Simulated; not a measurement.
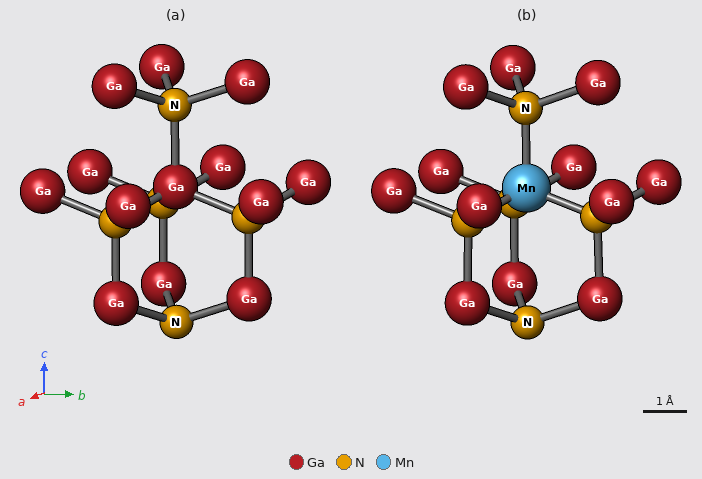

Left: perfect GaN. Right: the same region with one point defect, after relaxing the atoms in a supercell of 288 sites. Style: ball-and-stick. Shown: the atoms within 3.3 Å of one point, slightly off an axis.

Method: DFT, PBEsol, PAW, plane waves. Settings: plane-wave cutoff 420 eV; k-point mesh 1 × 1 × 1; mesh shifted by (0.25, 0.25, 0.25); no spin polarisation. Fermi-Dirac smearing of 0.01 eV. The axes drawn are those of the host's conventional cell.

What kind of defect was made?

A gallium atom is replaced by manganese.

The charge state of the cell is 0.

How does the lattice respond?

In the host the Ga atom has 4 N at 1.94 to 1.96 Å; the Mn atom ends with 4 N at 1.88 to 1.91 Å. Of the host's atoms, a nitrogen atom moves furthest from its site, by 0.07 Å.

Limits of the set-up: an element that often carries a moment was run without spin polarisation.

The PBEsol relaxation behind this (288 atoms in its input) took 19 s on one NVIDIA GB200 GPU, with 8 threads of Arm Neoverse V2. The machine was shared, and the program was a development build.
